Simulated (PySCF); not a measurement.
**C₆H₅NO₂: density, localisation and related maps**

```xyz
14

C     2.6990    0.6173   -0.3661
N     1.8661   -0.2701    0.0230
C     0.4842   -0.2950   -0.0539
C    -0.1531   -1.3722   -0.5774
O    -1.4945   -1.5755   -0.5091
C    -2.2713   -0.5731   -0.0226
C    -1.7356    0.5400    0.5663
C    -0.2699    0.7471    0.6350
O     0.2143    1.7804    1.0503
H     3.6730    0.5162   -0.0352
H     2.4508    1.5634   -0.8066
H     0.2947   -2.1737   -1.1634
H    -3.3681   -0.8815   -0.0526
H    -2.4280    1.3066    0.9744
```

Geometry: GFN2-xTB, MD frame at 250 fs, 200 K.

The calculation used PBE0/pcSseg-1, SCF density, gas phase, non-relativistic (PySCF 2.14.0).

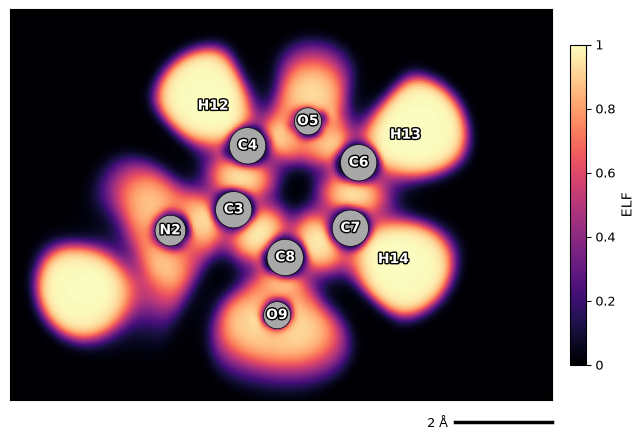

Figure 1. ELF on the plane of atoms C6, C7 and C8. Grey discs cover the atomic cores.

Q: What do the fields say about this system?

A: The plane passes through N, C, O and H nuclei. C–O (1.21 Å): the ELF peaks at about 0.85 between the atoms: a short, multiple covalent bond. C–C (1.36 Å): the ELF peaks at about 0.95 between the atoms: a covalent bond. C–O (1.36 Å): the ELF peaks at about 0.90 between the atoms: a polar covalent bond. C–N (1.38 Å): the ELF peaks at about 0.95 between the atoms: localised, covalent bonding. C–C (1.46 Å): the ELF peaks at about 0.95 between the atoms (localised, covalent bonding). The ELF also peaks beside O9, N2 and O5, away from the bonds: lone-pair regions.

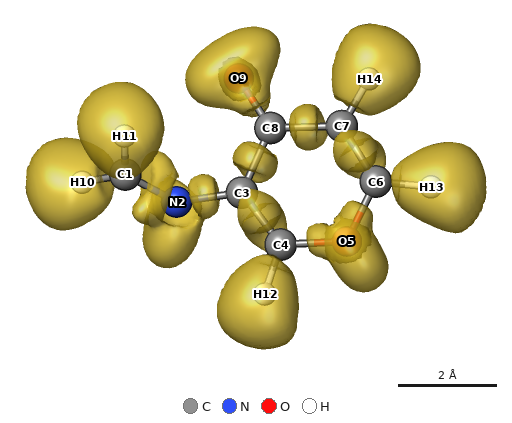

Figure 2. Isosurface of the ELF at 0.75 (yellow), seen across its widest extent. Core shells and regions of very low density are left out.

Q: Where are the electrons localised?

A: The ELF exceeds this value in four regions between bonded C–C atoms (shared pairs), five regions around hydrogen nuclei, one region on N in which the atom's valence shell and bonds are merged and two regions on O in which the atom's valence shell and bonds are merged. Along the contacts the grid gives the following. C–N (1.28 Å): the ELF peaks at about 0.90 between the atoms, as expected for a covalent bond.

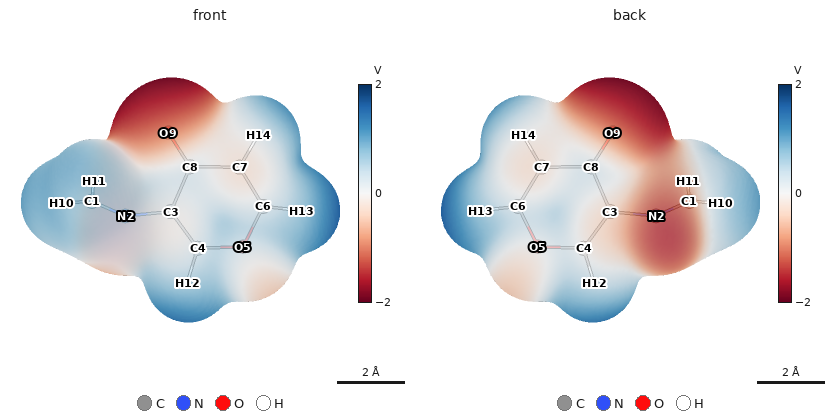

Figure 3. The electrostatic potential painted on the density surface at 0.002 e/bohr³, seen from the front and from behind; red is negative and blue positive.

Q: Where is the surface potential most negative and most positive?

A: The most negative region (about −1.9 V) lies over O9, the most positive (about +1.6 V) over H13. O9 is a likely acceptor of a hydrogen bond.

Time and hardware: the PBE0/pcSseg-1 NMR shielding run behind this (14 atoms in its input) took 86 s of wall time on one thread (processor not recorded).
